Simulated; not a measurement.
## Energy and gradient calculation of B₂H₄Cl (charge −1)

The run: energy and gradient calculation of B₂H₄Cl, charge −1. Method and program: CCSD(T)/6-31G**, RHF, sfX2C.

The geometry comes from this level: GFN2-xTB.

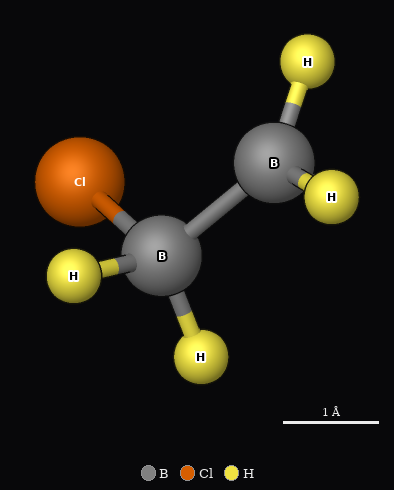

Fig. 1: The structure as given in the input (ball-and-stick view, seen at a tilt). Bond lengths as drawn: B–B 1.67 Å, B–Cl 1.94 Å and B–H 1.19 to 1.21 Å.

Input file
```yaml
crystal:
  periodic: [false, false, false]
  atoms:
    - {symbol: B, position_ang: [-0.832540, -0.102690, -0.575030]}
    - {symbol: B, position_ang: [0.541540, 0.210460, 0.317780]}
    - {symbol: Cl, position_ang: [1.136380, -1.313640, 1.363130]}
    - {symbol: H, position_ang: [-1.443690, -1.119080, -0.629330]}
    - {symbol: H, position_ang: [-1.303990, 0.752440, -1.259920]}
    - {symbol: H, position_ang: [0.393860, 1.085900, 1.146030]}
    - {symbol: H, position_ang: [1.508450, 0.486610, -0.362670]}
basis:
  gaussian:
    orbitals: 6-31G_st__st_.json
    fitting: {mean_field: def2-universal-jkfit, correlation: cc-pVTZ-rifit}
total_charge: -1
hamiltonian: {pseudopotentials: {relativity: scalar}}
correlation: {method: ccsd_t, frozen_orbitals: {B: 1, Cl: 5, H: 0}}
output: {forces: true}
```

Command:
```bash
dft run run.yaml --threads 1 --pin off --max-ram 2610MiB --events-out events.jsonl --progress --plain --runs-dir runs
```

Output
```
Functional definition: HF
  name "HF"
  exchange = exact_x
  correlation = 0
350 factors; integrals over basis functions are off by at most 2.6e-1 eV
404 factors; integrals over basis functions are off by at most 1.7e-1 eV
mean field evaluation 1: about -13943.5319 eV, gradient 1.6e1 eV
mean field evaluation 2: about -13944.5425 eV, gradient 4.7e0 eV
mean field evaluation 4: about -13944.6393 eV, gradient 2.0e-1 eV
mean field evaluation 8: about -13944.5424 eV, gradient 4.7e0 eV
mean field -13944.63957252 eV, -512.4560522740 hartree, gradient 2.2e-6 eV, S^2 0.000000; 0 other end points of the search recorded, 0 dependent functions left out
7 core orbitals not correlated: weight in the atoms' cores, before any rotation towards them, 1.000 or more for the frozen orbitals, at most 0.000 for the correlated occupied ones
reference -13944.63957252 eV, -512.4560522740 hartree; 9, 9 occupied and 53, 53 virtual orbitals, 404 factors
second order -8.76667434 eV of doubles, -0.00000000 eV of singles
cycle   1  -9.64877956 eV  change   -8.8e-1 eV  update   6.6e-2
cycle   2  -9.92617987 eV  change   -2.8e-1 eV  update   2.0e-2
cycle   3  -9.95580991 eV  change   -3.0e-2 eV  update   7.8e-3
cycle   4  -9.95395459 eV  change    1.9e-3 eV  update   3.0e-3
cycle   5  -9.95297662 eV  change    9.8e-4 eV  update   1.2e-3
cycle   6  -9.95298023 eV  change   -3.6e-6 eV  update   4.2e-4
cycle   7  -9.95303711 eV  change   -5.7e-5 eV  update   1.5e-4
cycle   8  -9.95304615 eV  change   -9.0e-6 eV  update   5.3e-5
cycle   9  -9.95304164 eV  change    4.5e-6 eV  update   1.8e-5
cycle  10  -9.95303899 eV  change    2.7e-6 eV  update   6.4e-6
cycle  11  -9.95303928 eV  change   -2.9e-7 eV  update   2.0e-6
perturbative correction -0.24164424 eV, -0.0088802622 hartree
the calculation of the forces begins
Total energy: -13954.83425604 eV, -512.8306999832 hartree
Relativity: scalar
Atom 0 at    -0.832540    -0.102690    -0.575030 Å, force     0.257564     0.250752     0.087780 eV/Å
Atom 1 at     0.541540     0.210460     0.317780 Å, force     0.420625    -0.155103     0.378496 eV/Å
Atom 2 at     1.136380    -1.313640     1.363130 Å, force     0.087732    -0.450840     0.243021 eV/Å
Atom 3 at    -1.443690    -1.119080    -0.629330 Å, force    -0.247327    -0.432019    -0.012206 eV/Å
Atom 4 at    -1.303990     0.752440    -1.259920 Å, force    -0.248365     0.329640    -0.312605 eV/Å
Atom 5 at     0.393860     1.085900     1.146030 Å, force    -0.199782     0.263318    -0.104956 eV/Å
Atom 6 at     1.508450     0.486610    -0.362670 Å, force    -0.070447     0.194252    -0.279531 eV/Å
Dipole moment:    -0.038939    -0.223229     0.059820 e Å
```

Results in brief

| quantity | value |
| --- | --- |
| outcome | converged |
| total energy | −512.830700 hartree |
| SCF energy | −512.456052 hartree |
| MP2 energy | −512.778222 hartree |
| CCSD energy | −512.821820 hartree |
| correlation energy | −0.374648 hartree |
| (T) correction | −0.008880 hartree |
| basis functions | 69 |
| largest force | 0.587 eV/Å |
| T1 diagnostic | 0.010 |
| SCF solution under orbital rotations | stable |
| hardware | 1 thread of Arm Neoverse V2, 128 GiB of memory available, shared host |
| wall time | 6.3 s |
| peak memory | 0.18 GiB |
